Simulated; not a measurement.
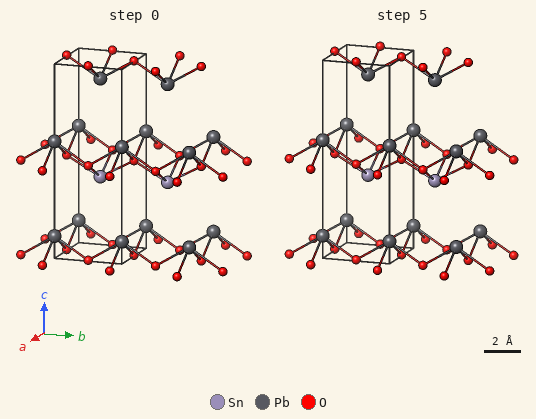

The structure of solid SnPb$_{3}$O$_{4}$ (a generated structure, set up in P4mm) before (left) and after (right) a relaxation, at one scale.

The picture is a ball-and-stick view of the cell of the calculation, repeated 1 × 2 × 1 with one cell outlined, seen slightly off an axis.

Computed with an electronic-structure code, DFT PBE, scalar-relativistic, plane waves, PAW.

Input
```yaml
crystal:
  lattice:
    - [4.0478040366, 0.0, 0.0]
    - [0.0, 4.0478040366, 0.0]
    - [0.0, 0.0, 11.3061429664]
  atoms:
    - { symbol: Sn, position: [0.5, 0.5, 0.3940021469] }
    - { symbol: Pb, position: [0.0, 0.0, 0.1147061136] }
    - { symbol: Pb, position: [0.0, 0.0, 0.6014886947] }
    - { symbol: Pb, position: [0.5, 0.5, 0.8986430348] }
    - { symbol: O, position: [0.0, 0.5, 0.0047017221] }
    - { symbol: O, position: [0.0, 0.5, 0.490877783] }
    - { symbol: O, position: [0.5, 0.0, 0.0047017221] }
    - { symbol: O, position: [0.5, 0.0, 0.490877783] }
basis:
  ecutwfc: 420
kpoints:
  mp_grid: { grid: [8, 8, 4] }
hamiltonian:
  xc: pbe
scf:
  occupations: { method: gaussian, width: 0.02 }
output:
  forces: true
  stress: true
  eigenvalues: true
relax:
  adjacent_minimum: "off"
  f_tol: 0.01
  max_steps: 30
  cell: { stress_tol: 0.1, fix: [volume] }
```

Command:
```bash
dft run input.yaml --threads 4 --pin off --max-ram 8192MiB --backend cpu --events-out ev --progress --plain --runs-dir out
```

Q: What changed between the two?

A: Pb3 moves most relative to the cell: 0.055 Å along −c. Largest moves by element: Pb 0.055 Å, O 0.022 Å, Sn 0.008 Å. The drawn cell changes at constant volume: a = b 4.048 → 4.013 Å (−0.9 %), c 11.306 → 11.505 Å (+1.8 %). Some distances before and after: Pb3–O6 2.379 → 2.357 Å, Pb2–O5 2.376 → 2.353 Å, Pb4–O5 2.352 → 2.333 Å, Sn1–O6 2.301 → 2.282 Å. The space group stays P4mm (No. 99). The energy falls by 3.7 meV per atom in 3 accepted moves (5 points after the start). Largest force component: 0.37 eV/Å at the start, 0.0053 eV/Å at the end. Pressure: −2.06 GPa at the start and −0.42 GPa at the end. The line search rejected the trial step at point 1 of the run, counted from 0. The SCF was repeated once at an unchanged geometry on a basis and grid sized afresh for the cell, which shifted the energy by 0.1 meV per atom at most.

Limits of the set-up: without a dispersion correction the spacing of layers or molecules that only dispersion holds together is unreliable.

Cost: the PBE fixed-volume relaxation behind this (8 atoms in its input) needed 76 s of wall time on 4 threads of Arm Neoverse V2, with a peak memory of 0.7 GiB. The host was shared with other jobs. The program was a development build.
